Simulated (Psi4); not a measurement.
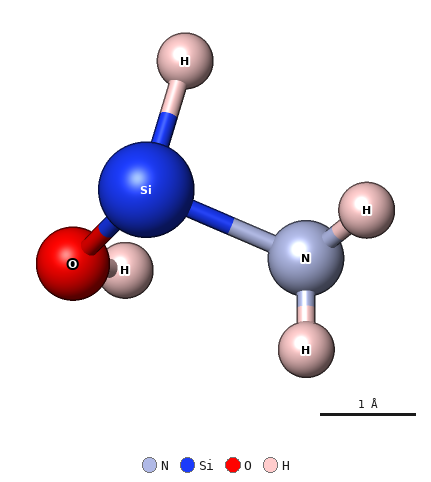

*The starting structure (ball-and-stick view, seen at a tilt).*

**Molecular dynamics of SiNH4O (charge −1) (part 1 of 2)**

System: SiNH4O, charge −1, SMILES N[SiH-]O.
Method: B3LYP/3-21G, RKS (Psi4 1.11).

The geometry comes from this level: GFN2-xTB.

The program's output
```
gradient() will perform analytic gradient computation.

   => Loading Basis Set <=

    Name: 3-21G
    Role: ORBITAL
    Keyword: BASIS

         ---------------------------------------------------------
                                   SCF
                              RKS Reference
                        1 Threads,   1525 MiB Core
         ---------------------------------------------------------

  ==> Geometry <==

    Molecular point group: c1
    Full point group: C1

    Geometry (in Angstrom), charge = -1, multiplicity = 1:

       Center              X                  Y                   Z               Mass
    ------------   -----------------  -----------------  -----------------  -----------------
         N           -1.363087773790    -0.215838083184    -0.691768032090    14.003074004430
         SI           0.015266544594     0.424134303752     0.523356294742    27.976926534650
         O            1.365821399184    -0.467335794727    -0.267428059910    15.994914619570
         H           -1.492736901391     0.381559186796    -1.544466744956     1.007825032230
         H           -2.222075013703     0.122020592436    -0.207185362115     1.007825032230
         H           -0.446375325242    -0.594204480920     1.763365771804     1.007825032230
         H            1.000034669945    -1.267330723131    -0.683985790745     1.007825032230

  Running in c1 symmetry.

  Rotational constants: A =      0.55320  B =      0.23998  C =      0.18007 [cm^-1]
  Rotational constants: A =  16584.40442  B =   7194.27472  C =   5398.42827 [MHz]
  Nuclear repulsion =  103.389726094388351

  Charge       = -1
  Multiplicity = 1
  Electrons    = 34
  Nalpha       = 17
  Nbeta        = 17

  ==> Algorithm <==

  SCF Algorithm Type is DF.
  DIIS enabled.
  MOM disabled.
  Fractional occupation disabled.
  Guess Type is SAD.
  Energy threshold   = 1.00e-08
  Density threshold  = 1.00e-08
  Integral threshold = 1.00e-12

  ==> Primary Basis <==

  Basis Set: 3-21G
    Blend: 3-21G
    Number of shells: 25
    Number of basis functions: 39
    Number of Cartesian functions: 39
    Spherical Harmonics?: false
    Max angular momentum: 1

  ==> DFT Potential <==

   => LibXC <=

    Version 7.1.2

   => Composite Functional: B3LYP <=

    B3LYP Hyb-GGA Exchange-Correlation Functional

    Deriv               =              1
    GGA                 =           TRUE
    Meta                =          FALSE

    Exchange Hybrid     =           TRUE
    MP2 Hybrid          =          FALSE

   => Exchange Functionals <=

    0.0800   Slater exchange
    0.7200         Becke 88

   => Exact (HF) Exchange <=

    0.2000               HF

   => Correlation Functionals <=

    0.1900   Vosko, Wilk & Nusair (VWN5_RPA)
    0.8100   Lee, Yang & Parr

   => LibXC Density Thresholds  <==

    XC_HYB_GGA_XC_B3LYP:  1.00E-15

   => Molecular Quadrature <=

    Radial Scheme          =       TREUTLER
    Pruning Scheme         =           NONE
    Nuclear Scheme         =       TREUTLER

    Blocking Scheme        =         OCTREE
    BS radius alpha        =              1
    Pruning alpha          =              1
    Radial Points          =             75
    Spherical Points       =            302
    Total Points           =         151979
    Total Blocks           =           1188
    Max Points             =            256
    Max Functions          =             37
    Weights Tolerance      =       1.00E-15

   => Loading Basis Set <=

    Name: (3-21G AUX)
    Role: JKFIT
    Keyword: DF_BASIS_SCF

  ==> Integral Setup <==

  DFHelper Memory: AOs need 0.007 GiB; user supplied 0.986 GiB.
  SCF_SUBTYPE=INCORE selected. In-core MEM_DF algorithm will be used.
  Using in-core AOs.

  ==> MemDFJK: Density-Fitted J/K Matrices <==

    J tasked:                   Yes
    K tasked:                   Yes
    wK tasked:                   No
    Memory [MiB]:              1009
    Algorithm:                 Core
    Schwarz Cutoff:           1E-12
    Mask sparsity (%):       1.5779
    Fitting Condition:        1E-10

   => Auxiliary Basis Set <=

  Basis Set: (3-21G AUX)
    Blend: DEF2-UNIVERSAL-JKFIT
    Number of shells: 112
    Number of basis functions: 421
    Number of Cartesian functions: 421
    Spherical Harmonics?: false
    Max angular momentum: 4

  Cached 100.0% of DFT collocation blocks in 0.132 [GiB].

  Minimum eigenvalue in the overlap matrix is 3.7122083330E-02.
  Reciprocal condition number of the overlap matrix is 9.8837322054E-03.
    Using symmetric orthogonalization.

  ==> Pre-Iterations <==

  SCF Guess: Superposition of Atomic Densities via on-the-fly atomic UHF (no occupation information).

   -------------------------
    Irrep   Nso     Nmo
   -------------------------
     A         39      39
   -------------------------
    Total      39      39
   -------------------------

  ==> Iterations <==

                           Total Energy        Delta E     RMS |[F,P]|

   @DF-RKS iter SAD:  -418.82893326112679   -4.18829e+02   0.00000e+00
   @DF-RKS iter   1:  -419.30216023537315   -4.73227e-01   2.27142e-02 ADIIS/DIIS
   @DF-RKS iter   2:  -418.82426817538015    4.77892e-01   3.39956e-02 ADIIS/DIIS
   @DF-RKS iter   3:  -419.62264154754178   -7.98373e-01   2.66357e-03 ADIIS/DIIS
   @DF-RKS iter   4:  -419.62734930011015   -4.70775e-03   1.84738e-03 ADIIS/DIIS
   @DF-RKS iter   5:  -419.62924837259095   -1.89907e-03   5.93147e-04 ADIIS/DIIS
   @DF-RKS iter   6:  -419.62952641248188   -2.78040e-04   6.77248e-05 DIIS
   @DF-RKS iter   7:  -419.62953086583440   -4.45335e-06   1.25644e-05 DIIS
   @DF-RKS iter   8:  -419.62953108053830   -2.14704e-07   1.28997e-06 DIIS
   @DF-RKS iter   9:  -419.62953108321528   -2.67698e-09   2.12283e-07 DIIS
   @DF-RKS iter  10:  -419.62953108326343   -4.81464e-11   4.12712e-08 DIIS
   @DF-RKS iter  11:  -419.62953108326536   -1.93268e-12   4.68634e-09 DIIS
  Energy and wave function converged.

  ==> Post-Iterations <==

   Electrons on quadrature grid:
      Ntotal   =   34.0000028671 ; deviation = 2.867e-06

    Orbital Energies [Eh]
    ---------------------

    Doubly Occupied:

       1A    -65.421144     2A    -18.771638     3A    -14.003441
       4A     -5.003498     5A     -3.362125     6A     -3.361022
       7A     -3.356843     8A     -0.730211     9A     -0.613975
      10A     -0.272652    11A     -0.230462    12A     -0.199030
      13A     -0.113175    14A     -0.073118    15A     -0.062764
      16A     -0.026963    17A      0.051156

    Virtual:

      18A      0.248958    19A      0.276003    20A      0.318876
      21A      0.354781    22A      0.374993    23A      0.398762
      24A      0.570671    25A      0.596426    26A      0.636676
      27A      0.647863    28A      1.083987    29A      1.205468
      30A      1.219813    31A      1.284381    32A      1.377656
      33A      1.447779    34A      1.511940    35A      1.722432
      36A      1.800157    37A      1.896302    38A      2.465227
      39A      2.991709

    Final Occupation by Irrep:
              A
    DOCC [    17 ]
    NA   [    17 ]
    NB   [    17 ]

  @DF-RKS Final Energy:  -419.62953108326536

   => Energetics <=

    Nuclear Repulsion Energy =            103.3897260943883509
    One-Electron Energy =                -792.9586223517829922
    Two-Electron Energy =                 300.6796308028922908
    DFT Exchange-Correlation Energy =     -30.7402656287630158
    Empirical Dispersion Energy =           0.0000000000000000
    VV10 Nonlocal Energy =                  0.0000000000000000
    Total Energy =                       -419.6295310832653627

Computation Completed

Properties will be evaluated at   0.000000,   0.000000,   0.000000 [a0]

Properties computed using the SCF density matrix

 Multipole Moments:

 ------------------------------------------------------------------------------------
     Multipole            Electronic (a.u.)      Nuclear  (a.u.)        Total (a.u.)
 ------------------------------------------------------------------------------------

 L = 1.  Multiply by 2.5417464519 to convert [e a0] to [Debye]
 Dipole X            :          2.4112814           -2.9526294           -0.5413480
 Dipole Y            :          0.9877952           -1.2654137           -0.2776186
 Dipole Z            :         -0.3491923           -0.6181005           -0.9672928
 Magnitude           :                                                    1.1427095

 ------------------------------------------------------------------------------------

	total time  =          2 seconds =       0.03 minutes

         ------------------------------------------------------------
                                   SCF GRAD
         ------------------------------------------------------------

  ==> Geometry <==

    Molecular point group: c1
    Full point group: C1

    Geometry (in Angstrom), charge = -1, multiplicity = 1:

       Center              X                  Y                   Z               Mass
    ------------   -----------------  -----------------  -----------------  -----------------
         N           -1.363087773790    -0.215838083184    -0.691768032090    14.003074004430
         SI           0.015266544594     0.424134303752     0.523356294742    27.976926534650
         O            1.365821399184    -0.467335794727    -0.267428059910    15.994914619570
         H           -1.492736901391     0.381559186796    -1.544466744956     1.007825032230
         H           -2.222075013703     0.122020592436    -0.207185362115     1.007825032230
         H           -0.446375325242    -0.594204480920     1.763365771804     1.007825032230
         H            1.000034669945    -1.267330723131    -0.683985790745     1.007825032230

  Nuclear repulsion =  103.389726094388351

  ==> Basis Set <==

  Basis Set: 3-21G
    Blend: 3-21G
    Number of shells: 25
    Number of basis functions: 39
    Number of Cartesian functions: 39
    Spherical Harmonics?: false
    Max angular momentum: 1

  ==> DFJKGrad: Density-Fitted SCF Gradients <==

    Gradient:                    1
    J tasked:                  Yes
    K tasked:                  Yes
    wK tasked:                  No
    Integrals threads:           1
    Memory [MiB]:             1144
    Schwarz Cutoff:          1E-12
    Fitting Condition:       1E-10

   => Auxiliary Basis Set <=

  Basis Set: (3-21G AUX)
    Blend: DEF2-UNIVERSAL-JKFIT
    Number of shells: 112
    Number of basis functions: 421
    Number of Cartesian functions: 421
    Spherical Harmonics?: false
    Max angular momentum: 4

  ==> DFT Potential <==

   => LibXC <=

    Version 7.1.2

   => Composite Functional: B3LYP <=

    B3LYP Hyb-GGA Exchange-Correlation Functional

    Deriv               =              1
    GGA                 =           TRUE
    Meta                =          FALSE

    Exchange Hybrid     =           TRUE
    MP2 Hybrid          =          FALSE

   => Exchange Functionals <=

    0.0800   Slater exchange
    0.7200         Becke 88

   => Exact (HF) Exchange <=

    0.2000               HF

   => Correlation Functionals <=

    0.1900   Vosko, Wilk & Nusair (VWN5_RPA)
    0.8100   Lee, Yang & Parr

   => LibXC Density Thresholds  <==

    XC_HYB_GGA_XC_B3LYP:  1.00E-15

   => Molecular Quadrature <=

    Radial Scheme          =       TREUTLER
    Pruning Scheme         =           NONE
    Nuclear Scheme         =       TREUTLER

    Blocking Scheme        =         OCTREE
    BS radius alpha        =              1
    Pruning alpha          =              1
    Radial Points          =             75
    Spherical Points       =            302
    Total Points           =         151979
    Total Blocks           =           1188
    Max Points             =            256
    Max Functions          =             37
    Weights Tolerance      =       1.00E-15

  -Total Gradient:
     Atom            X                  Y                   Z
    ------   -----------------  -----------------  -----------------
       1        0.009113904611    -0.012669120161    -0.003238032765
       2       -0.007099044570     0.004923935063     0.005008860677
       3       -0.001608758824    -0.022975331837    -0.013463670260
       4       -0.017895919759     0.001598781179     0.001290902143
       5        0.007469817186     0.013020319758    -0.009800340868
       6        0.000499965000    -0.004642729297     0.010621094524
       7        0.009568764284     0.020757867811     0.009573804005

	total time  =          0 seconds =       0.00 minutes
```

Standard output
```
step   0  Epot  -11418.648553  Ekin  0.344077  Etot  -11418.304476 eV  T   380.3 K
step   1  Epot  -11418.622945  Ekin  0.319267  Etot  -11418.303678 eV  T   352.9 K
step   2  Epot  -11418.605831  Ekin  0.302587  Etot  -11418.303245 eV  T   334.4 K
step   3  Epot  -11418.603779  Ekin  0.300293  Etot  -11418.303486 eV  T   331.9 K
step   4  Epot  -11418.613157  Ekin  0.308937  Etot  -11418.304219 eV  T   341.4 K
step   5  Epot  -11418.622777  Ekin  0.317849  Etot  -11418.304928 eV  T   351.3 K
step   6  Epot  -11418.621457  Ekin  0.316252  Etot  -11418.305205 eV  T   349.5 K
step   7  Epot  -11418.604272  Ekin  0.299291  Etot  -11418.304981 eV  T   330.8 K
step   8  Epot  -11418.573939  Ekin  0.269500  Etot  -11418.304439 eV  T   297.8 K
step   9  Epot  -11418.538326  Ekin  0.234507  Etot  -11418.303819 eV  T   259.2 K
step  10  Epot  -11418.506832  Ekin  0.203530  Etot  -11418.303302 eV  T   224.9 K
step  11  Epot  -11418.487464  Ekin  0.184475  Etot  -11418.302989 eV  T   203.9 K
step  12  Epot  -11418.485120  Ekin  0.182201  Etot  -11418.302919 eV  T   201.4 K
step  13  Epot  -11418.500865  Ekin  0.197772  Etot  -11418.303093 eV  T   218.6 K
step  14  Epot  -11418.531884  Ekin  0.228400  Etot  -11418.303485 eV  T   252.4 K
step  15  Epot  -11418.571955  Ekin  0.267920  Etot  -11418.304035 eV  T   296.1 K
step  16  Epot  -11418.612487  Ekin  0.307847  Etot  -11418.304640 eV  T   340.2 K
step  17  Epot  -11418.644315  Ekin  0.339182  Etot  -11418.305134 eV  T   374.9 K
step  18  Epot  -11418.660355  Ekin  0.355045  Etot  -11418.305311 eV  T   392.4 K
step  19  Epot  -11418.658718  Ekin  0.353708  Etot  -11418.305010 eV  T   390.9 K
```

Cost: the Psi4 run behind this (7 atoms in its input) took 54 s of wall time on one thread of Intel Xeon 6975P-C (Granite Rapids). The host was shared with other jobs, which can slow a run.
